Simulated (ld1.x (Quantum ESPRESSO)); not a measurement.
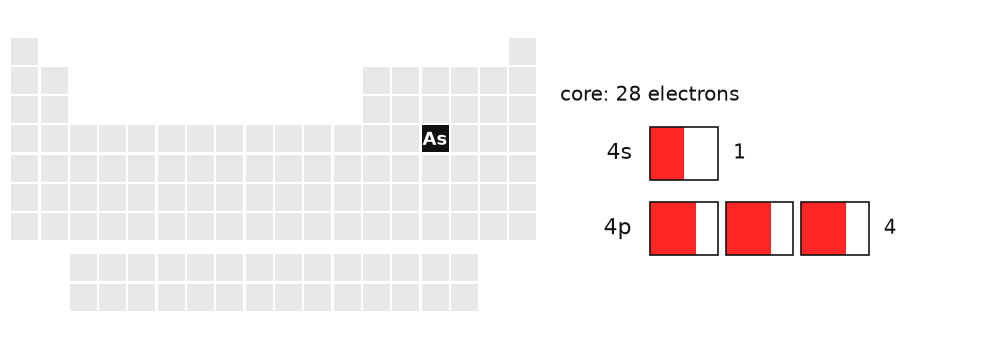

Fig. 1: Left, the place of arsenic in the periodic table; right, the valence shells of the reference configuration: a box for each of the 2l + 1 orbitals, shaded by the share of the shell that is filled, with the electron count at the right.

**Pseudopotential generation for As**

Arsenic (As, Z = 33), core [Ar] 3d10, reference valence 4s1 4p4, valence charge 5. Level asked for: RRKJ potential, BLYP, scalar-relativistic, made with ld1.x (Quantum ESPRESSO) 7.5.

**Input**
```
 &input
   title='As', zed=33., rel=1, dft='BLYP', iswitch=3,
   config='[Ar] 3d10 4s1 4p4 4d-2',
   nld=3, rlderiv=2.15, eminld=-3.0, emaxld=5.0, deld=0.02
 /
 &inputp
   pseudotype=2, tm=.false., lloc=-1, rcloc=1.70,
   nlcc=.true., new_core_ps=.true., rcore=0.85,
   file_pseudopw='As.UPF', file_wfcaegen='ae.wfc', file_wfcncgen='nc.wfc', file_beta='beta', file_chi='chi'
 /
3
4S  1  0   1.00   0.00  1.75  1.75  0.0
4P  2  1   4.00   0.00  1.85  1.85  0.0
4D  3  2  -2.00   0.25  1.95  1.95  0.0
 &test
   configts(1)='4s1 4p4'
 /
```

Launched with:
```bash
ld1.x < As.in > As.out
```

**Output**
```
     Program LD1 v.7.5
     --------------------------- All-electron run ----------------------------

     As
     scalar relativistic calculation

     atomic number is 33.00
     dft =BLYP   lsd =0 sic =0 latt =0  beta=0.20 tr2=1.0E-14
     Exchange-correlation= BLYP
                           (   1   3   1   3   0   0   0)
     mesh =1209 r(mesh) =  99.83237 a.u. xmin = -7.00 dx = 0.01250
     1 Ry =  13.60569312 eV, c = 137.03599908

     n l     nl                  e(Ry)          e(Ha)          e(eV)
     1 0     1S 1( 2.00)      -861.7080      -430.8540    -11724.1344
     2 0     2S 1( 2.00)      -109.4119       -54.7060     -1488.6250
     2 1     2P 1( 6.00)       -95.9724       -47.9862     -1305.7705
     3 0     3S 1( 2.00)       -14.0841        -7.0421      -191.6240
     3 1     3P 1( 6.00)        -9.9295        -4.9648      -135.0982
     3 2     3D 1(10.00)        -3.0978        -1.5489       -42.1475
     4 0     4S 1( 1.00)        -1.1242        -0.5621       -15.2952
     4 1     4P 1( 4.00)        -0.4182        -0.2091        -5.6905

     final scf error:  1.9E-15 reached in  24 iterations

     Etot =   -4521.749991 Ry,   -2260.874996 Ha,  -61521.542760 eV

     Ekin =    4609.022691 Ry,    2304.511345 Ha,   62708.948330 eV
     Encl =  -10894.832601 Ry,   -5447.416300 Ha, -148231.748990 eV
     Eh   =    1931.984975 Ry,     965.992487 Ha,   26285.994688 eV
     Exc  =    -167.925057 Ry,     -83.962528 Ha,   -2284.736788 eV

     normalization and overlap integrals

     s(1S/1S) =  1.000000  <r> =   0.0455  <r2> =    0.0028  r(max) =   0.0296
     s(2S/2S) =  1.000000  <r> =   0.2028  <r2> =    0.0485  r(max) =   0.1701
     s(2P/2P) =  1.000000  <r> =   0.1772  <r2> =    0.0385  r(max) =   0.1358
     s(3S/3S) =  1.000000  <r> =   0.5984  <r2> =    0.4127  r(max) =   0.5239
     s(3P/3P) =  1.000000  <r> =   0.6172  <r2> =    0.4478  r(max) =   0.5239
     s(3D/3D) =  1.000000  <r> =   0.6774  <r2> =    0.5801  r(max) =   0.4740
     s(4S/4S) =  1.000000  <r> =   1.9081  <r2> =    4.1949  r(max) =   1.5936
     s(4P/4P) =  1.000000  <r> =   2.4896  <r2> =    7.3566  r(max) =   1.9464

     ------------------------ End of All-electron run ------------------------

     --------------------- Generating NC pseudopotential ---------------------

      Generating local potential from pseudized AE potential:
      Matching radius rcloc =   1.7000

      Local pseudo, rcloc= 1.696 Estimated cut-off energy=     8.51 Ry

      Computing core charge for nlcc:

       r > 0.85 : true rho core
      Core charge pseudized with two Bessel functions
      Integrated core pseudo-charge :  19.59

      Wfc   4S  rcut= 1.739  Estimated cut-off energy=       41.24 Ry
     l=   0 Node at 0.46813079
      This function has    1 nodes for 0 < r <    1.739

 %%%%%%%%%%%%%%%%%%%%%%%%%%%%%%%%%%%%%%%%%%%%%%%%%%%%%%%%%%%%%%%%%%%%%%%%%%%%%%
     Error in routine compute_phi (1):
     phi has nodes before r_c
 %%%%%%%%%%%%%%%%%%%%%%%%%%%%%%%%%%%%%%%%%%%%%%%%%%%%%%%%%%%%%%%%%%%%%%%%%%%%%%

     stopping ...
```

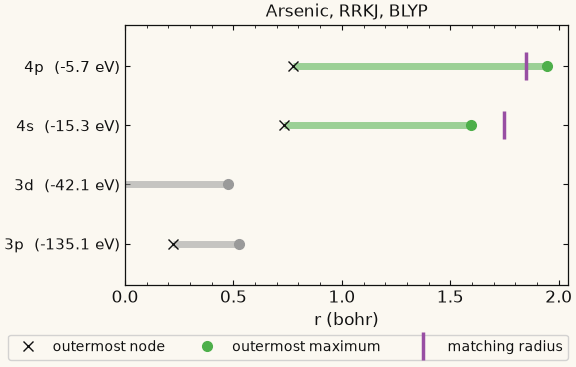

Fig. 2: Outer shells of the all-electron reference atom: each bar runs from the outermost node (or the nucleus) to the outermost maximum of u(r); the tick is the radius chosen for the pseudo-wave. Shells without a tick have no pseudo-wave of their own. Levels, nodes and maxima are from ld1.x, scalar-relativistic.

- Radii against the shells: 4s: 1.75 bohr, outside the maximum; 4p: 1.85 bohr, between node and maximum.

**Outcome**

- outcome: ended with an error
- hardware: 1 CPU thread, shared host

**What went wrong**

The generator stopped with the message “compute_phi: phi has nodes before r_c”. In words: the RRKJ expansion in Bessel functions gave a pseudo-wave with a node inside its radius.

Time and hardware: the run behind this lasted 0.09 s of wall time on one thread (processor not recorded).
